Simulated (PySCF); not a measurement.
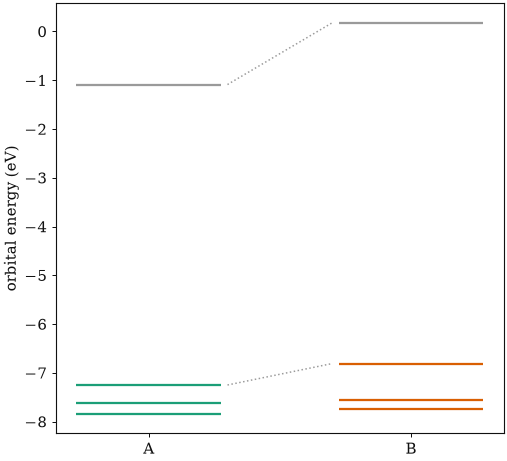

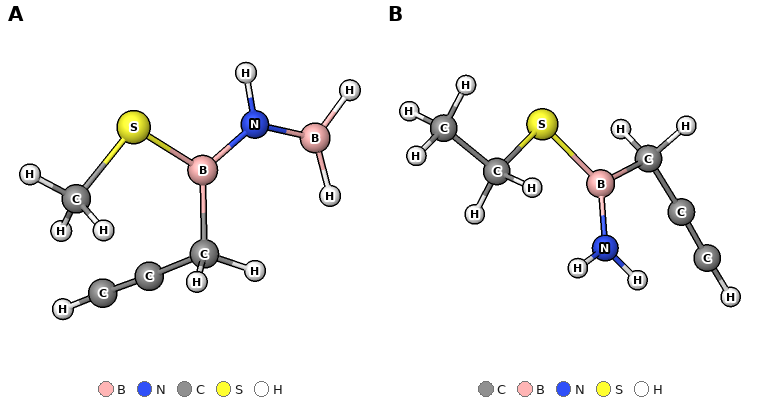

Related molecules: A is C₄H₉B₂NS, SMILES BNB(CC#C)SC; B is C₅H₁₀BNS, SMILES C#CCB(N)SCC. Frontier orbital energies, PBE0/def2-SVPD in PySCF, at a GFN2-xTB geometry (no frequency check); drawn are at most three filled levels and, in grey, the LUMO with any level within 0.03 eV of it; dotted lines join the HOMOs and the LUMOs.

### What does the change do to the frontier levels?

From A to B the HOMO rises by 0.44 eV and the LUMO rises by 1.27 eV, so the separation goes from 6.16 to 6.99 eV.

Limits of at least one run: empty levels above zero depend strongly on the basis; one conformer of a flexible molecule; the tight-binding geometry is rougher than a DFT one and adds to the error.

Timing: two timed runs behind this (TDDFT PBE0/def2-SVPD; inputs of 17 to 18 atoms) needed 1.7 min of wall time each, on one thread of Arm Neoverse N1. The hosts were shared with other jobs, which can slow a run.
